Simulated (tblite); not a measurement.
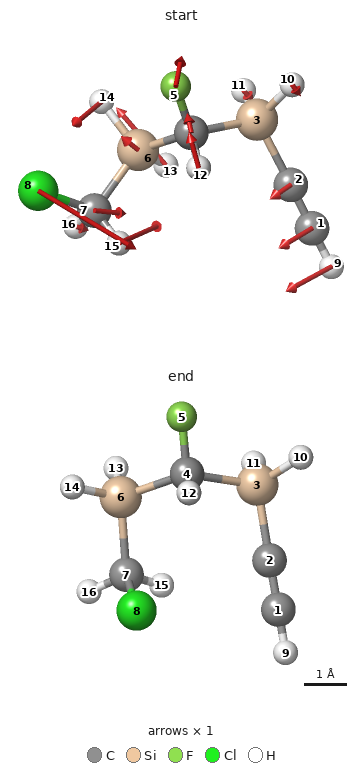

The structure of C$_{4}$H$_{8}$ClFSi$_{2}$ before (top) and after (bottom) a relaxation, at one scale. The red arrows give the displacements, at their true length.

Style: ball-and-stick. Shown at a tilt.

All numbers below come from GFN2-xTB geometry optimisation, gas phase in tblite. 

Question: What changed between the two?

Answer: Cl8 moves most after the best rigid fit: 2.76 Å. By element the largest moves are Cl 2.76 Å, H 2.07 Å, C 1.14 Å, F 0.98 Å, Si 0.59 Å. Among the contacts that change: Si3–Si6 2.973 → 3.305 Å, C4–Si6 1.845 → 1.914 Å, Si3–C4 1.874 → 1.929 Å, Si6–C7 1.866 → 1.909 Å. Bond angles that change, for instance: Si3–C4–Si6 106.1° → 118.6°, Si6–C7–H16 106.6° → 112.5°, C4–Si6–C7 112.9° → 108.1°. Among other motions, groups turn about C4–Si6 by about 80°, Si6–C7 by about 25°. Over 226 geometry steps the energy falls by 0.463 eV. Cost: 3.6 s on 1 thread of Arm Neoverse N1, on a shared host.
